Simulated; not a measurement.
System: Si.

```
CELL_PARAMETERS angstrom
5.43380 0.00000 0.00000
0.00000 5.43380 0.00000
0.00000 0.00000 5.43380
ATOMIC_POSITIONS crystal
Si 0.50000 0.00000 0.00000
Si 0.00000 0.50000 0.00000
Si 0.00000 0.00000 0.50000
Si 0.50000 0.50000 0.50000
Si 0.75000 0.25000 0.25000
Si 0.25000 0.75000 0.25000
Si 0.25000 0.25000 0.75000
Si 0.75000 0.75000 0.75000
```

Space group Fd-3m; a generated structure, not necessarily the stable one.

Theory: DFT PBEsol, scalar-relativistic, plane waves, PAW.

Question: What will maps of the valence pseudo-density and electron localisation function show?

Answer: Si–Si (2.35 Å): the density is about 0.57 e/Å³ at the midpoint; the ELF peaks at about 0.95 between the atoms: a covalent bond.

Question: Does the calculation give a band gap?

Answer: It is gapped, with a Kohn–Sham gap of 0.51 eV on the k-point mesh, an upper bound to the gap of this method.

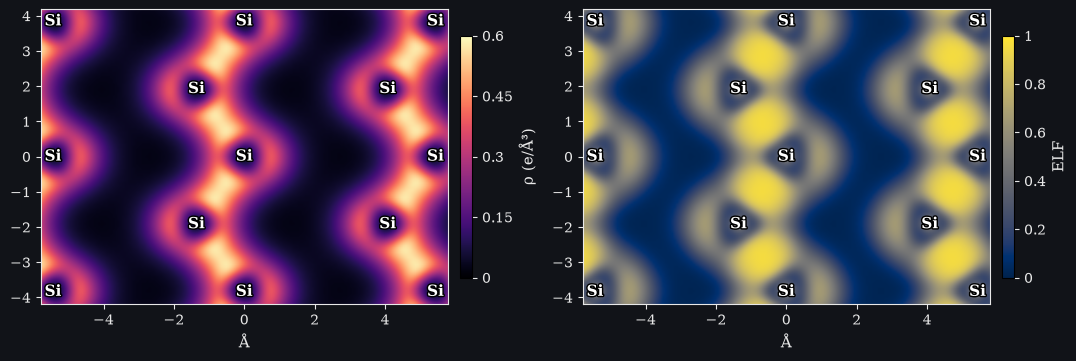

Computed valence pseudo-density and electron localisation function on the (101) plane of the conventional cell, in this order. 

Time and hardware: the PBEsol cell relaxation behind this (2 atoms in its input) needed 1.2 s on 4 threads of AMD EPYC 7R43 (Zen 3), with a peak memory of 0.35 GiB. Command: `dft run input.yaml --threads 4 --pin off --max-ram 8192MiB --backend cpu --events-out ev --progress --plain --runs-dir out`. The host was shared, and the program was a development build.
